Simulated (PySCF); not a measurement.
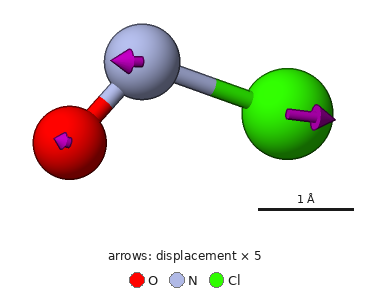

A relaxation of NOCl. The starting structure is drawn; purple arrows show the displacements, magnified 5 times. The two geometries are superimposed by the best rigid fit.

Style: ball-and-stick. Shown at a tilt.

The start comes from GFN2-xTB. Its atoms were then displaced at random by about 0.01 Å.

Method: PySCF, PBE0-D3(BJ)/def2-SVP geometry optimisation, gas phase. 

> Atoms of which element are displaced furthest, and by how much?

Chlorine: up to 0.11 Å, against 0.07 Å for nitrogen.

> What did the optimiser do to the structure, and how much energy did it gain?

The atom that moves furthest after the best rigid fit is the Cl atom (0.11 Å). Largest moves by element: Cl 0.11 Å, N 0.07 Å, O 0.04 Å. Some distances before and after: Cl–N 1.778 → 1.961 Å, N–O 1.159 → 1.130 Å. After 4 geometry steps the energy has fallen by 3.61 kcal/mol.

Cost: the PBE0-D3(BJ)/def2-SVP geometry optimisation behind this (3 atoms in its input) needed 2.3 s on one thread of Arm Neoverse V2, with a peak memory of 0.26 GiB. The host was shared with other jobs, which can slow a run.
